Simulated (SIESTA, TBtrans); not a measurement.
# two W(100) faces with their outer planes 2.6 Å apart: electron transport, first of a series, part 4 of 4

Aim: the trend of the conductance over a series that starts from two W(100) faces with their outer planes 2.6 Å apart. The current runs along the third cell vector; the first and last atoms are layers of the leads.

SIESTA 5.4.2 and TBtrans 5.4.2; PBE, numerical atomic orbitals (SZP), PseudoDojo norm-conserving files converted to PSML; Green functions with half-infinite leads (the session's first sound run).

So far, conductance (G₀): step 4 (transmission at zero bias, case gap 2.6 Å) 0.360; step 6 (another cell, case gap 3.1 Å) 0.183; step 8 (another cell, case gap 3.6 Å) 0.154; step 10 (another cell, case gap 4.1 Å) 0.158; step 12 (another cell, case gap 4.6 Å) 0.161.

### 14. Transmission at zero bias, case gap 5.2 Å

This step: PBE, numerical atomic orbitals (SZP), PseudoDojo norm-conserving files converted to PSML; Hamiltonian of the periodic cell between leads' self-energies (TBtrans 5.4.2).

TBT.fdf

```
TS.Voltage 0 eV
TBT.HS DEV.TSHS
%block TBT.k
  16 0 0 0.0
  0 16 0 0.0
  0 0 1 0.0
%endblock TBT.k
%block TBT.Contour.line
  from -1.02 eV to 1.02 eV
  delta 0.04 eV
  method mid-rule
%endblock TBT.Contour.line
TBT.T.Bulk true
TBT.DOS.Gf true
TBT.T.Eig 0
TBT.Elecs.Eta 0.0001 eV
%include DEV.fdf
```

The run is started by

```bash
OMP_NUM_THREADS=1 mpirun -n 2 tbtrans TBT.fdf > s5.tbt0.out
```

Output:

```text
[set-up: chosen lines alone; mixer, timer, moment and ruler lines and repeats of a warning are left out throughout]
                           *  WELCOME TO TBtrans  *
reinit: Reading from file TBT.fdf
reinit: System Label: DEV
tbt: Number of transport k-points = 130
tbt: Electronic temperature (reference)             =  300.0000 K
tbt: No applied bias
tbt:           >> Electrodes <<
tbt: >> Left
tbt:   Chemical shift                               =    0.000000 eV
tbt:   Electronic temperature                       =  300.000000 K
[...]
tbt:   Chemical shift                               =    0.000000 eV
tbt:   Electronic temperature                       =  300.000000 K
tbt:   Electrode self-energy imaginary Eta          =  0.1000E-03 eV
ts:              >> TBtrans contour <<
 Left principal cell is perfect!
 Right principal cell is perfect!
Region (4): [A]-device
  [ 5 -- 8 ]
  [ 1 -- 4 ]
  [ 5 -- 6 ]
  [ 9 -- 12 ]
  [ 7 -- 8 ]
Region (3): [TRI] device region
tbt: [memory] sum of electrode and sparse: 3.953 MB
tbt: Estimated file size of DEV.TBT.nc: 4.028 MB
[...]
Currents (ensure entire Fermi function window):
Left -> Right, V [V] / I [A]:  0.00000     V /  0.00000     A
Left -> Right, V [V] / P [W]:  0.00000     V /  0.00000     W
```

It took 52 s on 2 MPI ranks of Arm Neoverse V1, shared host; peak memory 0.22 GiB.

One spin. The transmission by energy, zero at the Fermi level:

| energy (eV) | transmission |
| --- | --- |
| -1.000 | 0.0126 |
| -0.880 | 0.0160 |
| -0.760 | 0.0355 |
| -0.640 | 0.0949 |
| -0.600 | 0.136 |
| -0.520 | 0.123 |
| -0.400 | 0.0554 |
| -0.280 | 0.0639 |
| -0.160 | 0.0902 |
| -0.040 | 0.124 |
| 0.000 | 0.123 |
| 0.040 | 0.125 |
| 0.160 | 0.142 |
| 0.280 | 0.165 |
| 0.400 | 0.182 |
| 0.520 | 0.193 |
| 0.640 | 0.236 |
| 0.760 | 0.222 |
| 0.880 | 0.243 |
| 1.000 | 0.275 |

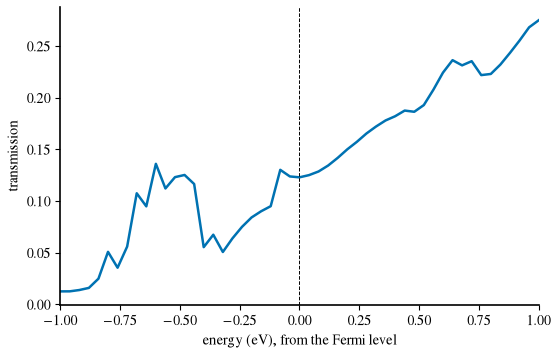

Transmission, plotted against energy.

The conductance is 0.124 G0, 0.35 times that of the case gap 2.6 Å. Per area that is a resistance of 0.0105 Ω µm², or 9.46 fΩ m² once the contact resistance of the lead's 1.254 channels (thermal mean) is taken off.

### 15. The series together

Results by setting:

```
     case  conductance (G₀)
gap 2.6 Å            0.3601
gap 3.1 Å            0.1830
gap 3.6 Å            0.1538
gap 4.1 Å            0.1578
gap 4.6 Å            0.1612
gap 5.2 Å            0.1243
```

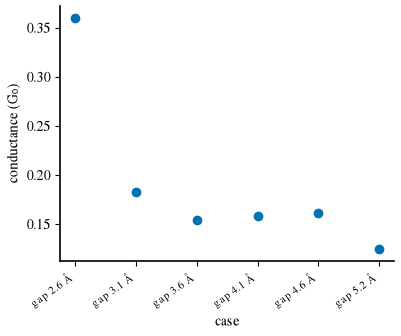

The series as plots.

The runs together. The transmission by energy, zero at the Fermi level:

```
energy (eV)  gap 2.6 Å  gap 3.1 Å  gap 3.6 Å  gap 4.1 Å  gap 4.6 Å  gap 5.2 Å
     -1.000      0.511      0.315      0.258      0.188      0.100     0.0126
     -0.800      0.454      0.307      0.203      0.180      0.188     0.0509
     -0.600      0.432      0.342      0.173      0.128     0.0986      0.136
     -0.560      0.475      0.364      0.218      0.133     0.0934      0.112
     -0.520      0.513      0.343      0.246      0.145      0.137      0.123
     -0.400      0.432      0.281      0.211      0.197      0.129     0.0554
     -0.200      0.411      0.213      0.144      0.120      0.105     0.0842
     -0.040      0.375      0.191      0.145      0.146      0.157      0.124
      0.000      0.370      0.171      0.147      0.148      0.153      0.123
      0.080      0.334      0.195      0.179      0.188      0.183      0.129
      0.160      0.373      0.224      0.221      0.179      0.184      0.142
      0.200      0.352      0.233      0.185      0.169      0.175      0.150
      0.400      0.370      0.226      0.163      0.165      0.170      0.182
      0.600      0.423      0.276      0.274      0.246      0.238      0.224
      0.640      0.416      0.307      0.284      0.237      0.249      0.236
      0.800      0.441      0.355      0.259      0.258      0.274      0.223
      1.000      0.466      0.344      0.262      0.280      0.338      0.275
```

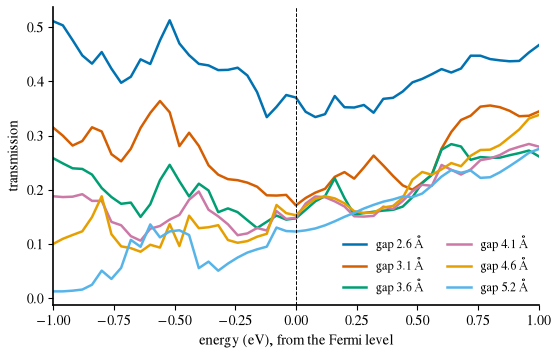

Transmission, plotted against energy.

### 16. The series

This step: conductance over a series of junctions (SIESTA post-processed).

The members are gathered to read the trend.

Conductance against gap:

```csv
gap (Å),"conductance (G0 = 2e²/h, a cell)"
2.60,0.360
3.10,0.183
3.60,0.154
4.10,0.158
4.60,0.161
5.20,0.124
```

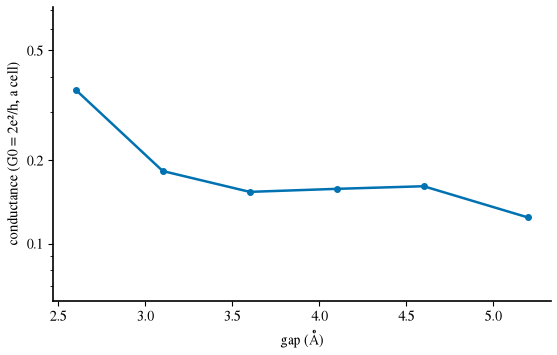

Conductance, plotted against gap.

### 17. What came out

| Quantity | Value |
| --- | --- |
| conductance, gap 2.6 Å | 0.360 G₀ |
| conductance, gap 5.2 Å | 0.124 G₀ |

What this shows: The conductance goes from 0.360 to 0.124 G0 as the gap goes from 2.6 to 5.2 Å, falling but for a rise from 3.6 to 4.1 and 4.1 to 4.6. At the widest gap some transverse wave vectors still pass with T up to 0.99, so this is not plain tunnelling and no barrier height is read from it. In the case gap 2.6 Å the junction passes 29 % of what the lead's channels allow. The geometry stands as built, unrelaxed; at zero bias the first case bears forces up to 1.8 eV/Å on atoms away from the electrode layers. In the case gap 4.1 Å T(E) doesn't run one way near the Fermi level; it lies from 0.15 to 0.19 within 0.08 eV. The transverse mesh and the energy step were not refined, so the conductance is not shown to be converged. Spin-orbit coupling is left out. Of the session's 19 records, 5 are not shown: repeated electrode runs and relaxations, cycles of the same form as earlier ones, some side tests of settings, or summaries that rest on unsound runs.

[Logs are printed without paths, hosts, clocks, repeated set-up lines and the standing remarks that a program may print on its own settings, such as how far it seeks lower states.]

[Hosts, paths, dates, database ids (printed as entryN), source tags and the programs' standing remarks are cut or masked in the printed files.]

[The hand estimate by Mott's formula is printed only where it lies within 25 % of the full integral.]
